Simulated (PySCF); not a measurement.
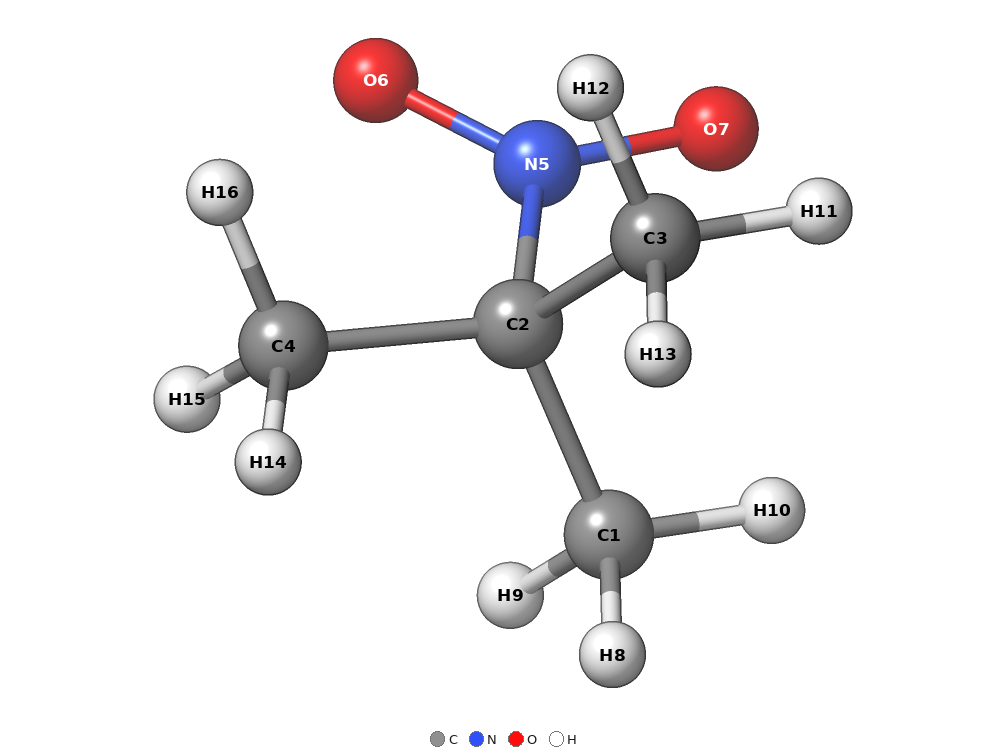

Atoms carry their numbers in the input. The geometry was computed by an optimisation with GFN2-xTB. No frequency run is at hand to confirm it as a minimum.

Which atoms are bonded, and how long are the bonds?

| bond | length (Å) | order |
| --- | --- | --- |
| C1–C2 | 1.527 | single |
| C1–H8 | 1.087 | single |
| C1–H9 | 1.088 | single |
| C1–H10 | 1.088 | single |
| C2–C3 | 1.527 | single |
| C2–C4 | 1.519 | single |
| C2–N5 | 1.500 | single |
| C3–H11 | 1.088 | single |
| C3–H12 | 1.088 | single |
| C3–H13 | 1.086 | single |
| C4–H14 | 1.087 | single |
| C4–H15 | 1.087 | single |
| C4–H16 | 1.087 | single |
| N5–O6 | 1.205 | delocalised |
| N5–O7 | 1.208 | delocalised |

The TDDFT B3LYP/def2-SVPD run behind this (16 atoms in its input) took 34 s of wall time on one thread (processor not recorded).
